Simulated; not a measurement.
## Electronic structure of GaHO2 in real space

```tsv
atom	x (Å)	y (Å)	z (Å)
Ga	-0.5323	-0.1823	0.2099
O	-2.1258	-0.3525	0.6150
O	1.1855	-0.1166	-0.1587
H	1.4725	0.6514	-0.6662
```

Geometry: B3LYP-D4/def2-TZVP.

These are results of RKS PBE0-D4/def2-TZVP, not measurements.

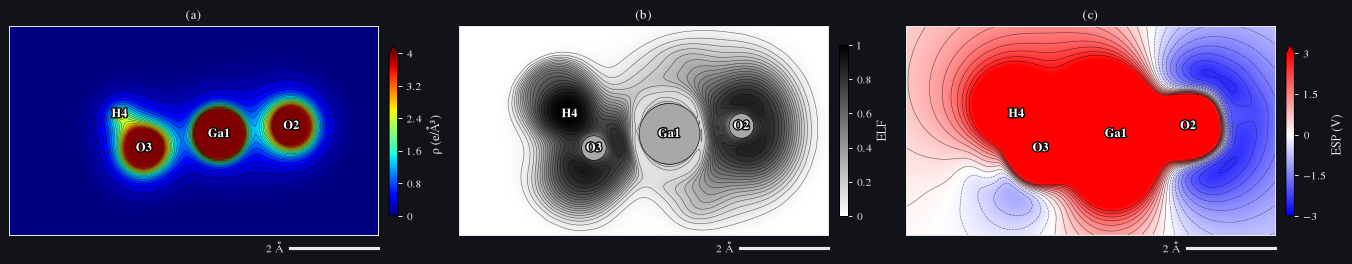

Figure 1. (a) electron density; (b) ELF; (c) electrostatic potential on the molecular plane. Grey discs cover the atomic cores in the ELF map.

What does the map show?

The plane passes through Ga, O and H nuclei. Ga–O (1.65 Å): the density is about 1.2 e/Å³ at the midpoint; the ELF peaks at about 0.75 in the valence shell of O, 0.5 Å from its nucleus, and is about 0.25 at the midpoint. O–H (0.96 Å): ρ is about 3.7 e/Å³ halfway; the ELF climbs to about 1 towards the hydrogen, as it does in any bond to H; a covalent bond by its length. Ga–O (1.76 Å): the density is about 0.99 e/Å³ at the midpoint; the ELF peaks at about 0.85 in the valence shell of O, 0.6 Å from its nucleus, and is about 0.25 at the midpoint. The ELF also peaks beside O3 and O2, away from the bonds: lone-pair regions. In this plane, outside the dense part of the molecule, the potential is most negative (−2.5 V) near O2.

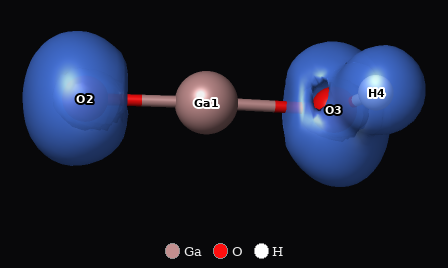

Figure 2. Isosurface of the electron localisation function at 0.75 (blue), seen from one side. Only the valence region is drawn (cores and ρ < 0.01 e/Å³ removed).

What do the ELF domains correspond to?

At this value the surface marks out one region wrapped around O (its valence shell) and one joined region spread over several atoms (H, O), in which their bonds and any lone pairs are merged.

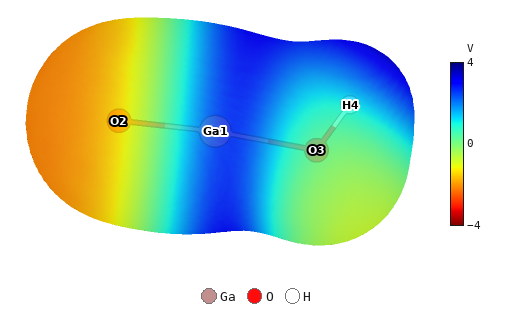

Figure 3. The electrostatic potential painted on the density surface at 0.002 e/bohr³, seen across its widest extent; red is negative and blue positive.

Describe the electrostatic potential map.

The most negative region (about −2.2 V) lies over O2, the most positive (about +3.3 V) over H4. O2 is a likely acceptor of a hydrogen bond.

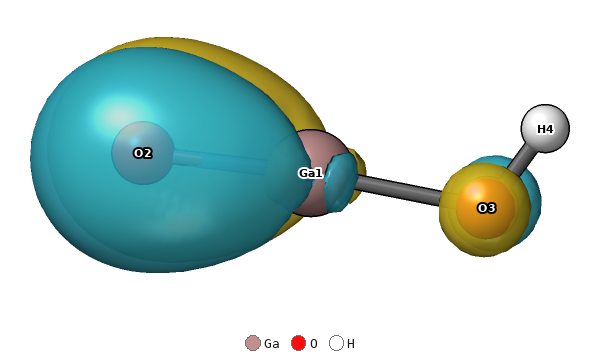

Figure 4. One frontier orbital at ±0.1 Å⁻³ᐟ² (yellow and cyan are the two phases), seen at a tilt.

Which orbital is it: HOMO or LUMO?

The HOMO, at −7.80 eV. Its weight (Hirshfeld) is mainly on O2 (about 80 %) and Ga1 (about 15 %); it changes sign across the molecular plane (π type).

The PBE0-D4/def2-TZVP single point behind this (4 atoms in its input) needed 1.3 s of wall time on 4 threads of Arm Neoverse V1. The command was `dft run in.yaml --threads 4 --pin off --events-out ev --progress --plain --max-ram 3916MiB`. The host was shared with other jobs. The program was a development build.
